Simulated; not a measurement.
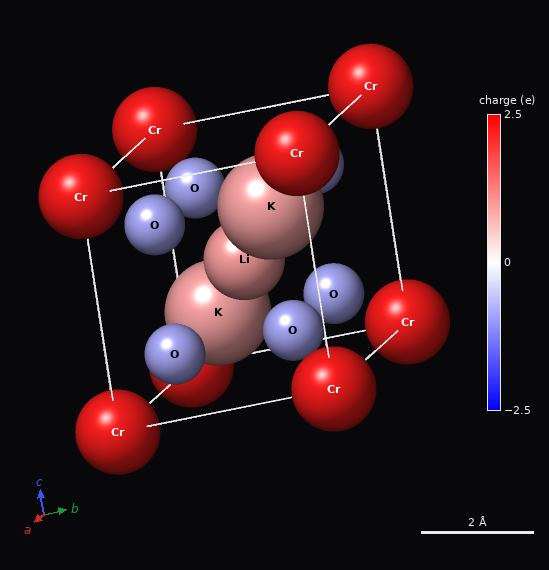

Spheres-only drawing of the structure, looking slightly off an axis. The lines enclose the simulation cell; boundary atoms appear with their images. The atoms of this K$_{2}$LiCrO$_{6}$ cell are coloured by their Bader charge.

Electronic-structure method: DFT, PAW plane waves, PBE+U. Parameters: 420 eV cutoff, a 6×6×6 sampling of the Brillouin zone, Fermi-Dirac smearing of 0.099 eV, U_eff = 4.58 eV on Cr d, collinear spins. The state is ferrimagnetic.

**Which element is the most positive, and which the most negative?**

Most positive: Cr; most negative: O. Charges: about K +0.8 e; Li +0.9 e; Cr +2.2 e; O -0.8 e.

The structure was taken from a generated cell, made by putting these elements into a known structure type (the compound may or may not exist in this form). The final geometry of a relaxation with DFT, PAW plane waves, PBE+U is shown.

Cost: the run behind this (10 atoms in its input) needed 82 s (wall time) on 2 threads of Intel Xeon Platinum 8488C (Sapphire Rapids), with a peak memory of 0.67 GiB. The host was shared with other jobs. The program was a development build.
